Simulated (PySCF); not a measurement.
Consider C6H15AlB2.

```xyz
24

C     3.2515    1.0261   -2.0927
C     2.5774    1.1385   -0.9530
C     1.7687    0.0744   -0.3307
Al    2.5187    0.2659    1.5907
B     0.4942    0.4308    0.4492
B    -0.6656   -0.6347    0.9217
C    -2.0030   -0.9315    0.1143
C    -3.2389   -1.1231    1.0046
C    -2.3274    0.0667   -1.0026
H     3.2643    0.1049   -2.6533
H     3.7949    1.8515   -2.5198
H     2.5568    2.1013   -0.4408
H     1.8553   -0.8819   -0.8489
H     2.5404   -0.8450    2.6688
H     3.4013    1.4952    1.9251
H     0.4278    1.5830    0.7824
H    -0.5455   -1.2614    1.9163
H    -1.8076   -1.9029   -0.3670
H    -3.0642   -1.8920    1.7531
H    -4.1044   -1.4116    0.4091
H    -3.4784   -0.1942    1.5188
H    -3.1955   -0.2575   -1.5758
H    -2.5476    1.0448   -0.5807
H    -1.4848    0.1723   -1.6815
```

Geometry: GFN2-xTB.

Theory: PySCF, PBE0/pcSseg-1, SCF density, gas phase, non-relativistic.

Question: What will maps of the electron density and electron localisation function show?

Answer: C–Al (2.07 Å): ρ is about 0.55 e/Å³ halfway; the ELF peaks at about 0.90 between the atoms, as expected for a shared but strongly polarised pair.
C–H (1.09 Å): ρ is about 2 e/Å³ halfway; the ELF climbs to about 1 towards the hydrogen, as it does in any bond to H; a covalent bond by its length.

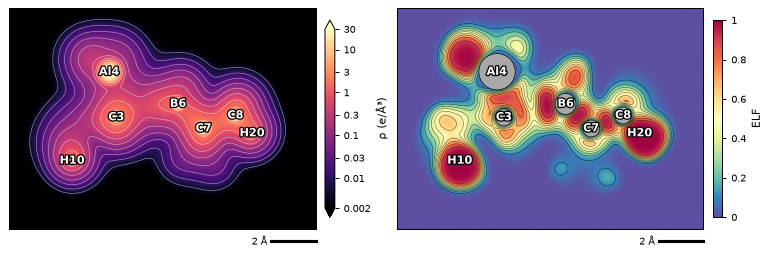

Computed electron density and electron localisation function on the plane of atoms C7, C8 and H20, in this order. Grey discs cover the atomic cores in the ELF map. 

Time and hardware: the PBE0/pcSseg-1 NMR shielding run behind this (24 atoms in its input) took 2.3 min of wall time on one thread of Arm Neoverse N1, with a peak memory of 1.1 GiB. The host was shared with other jobs.
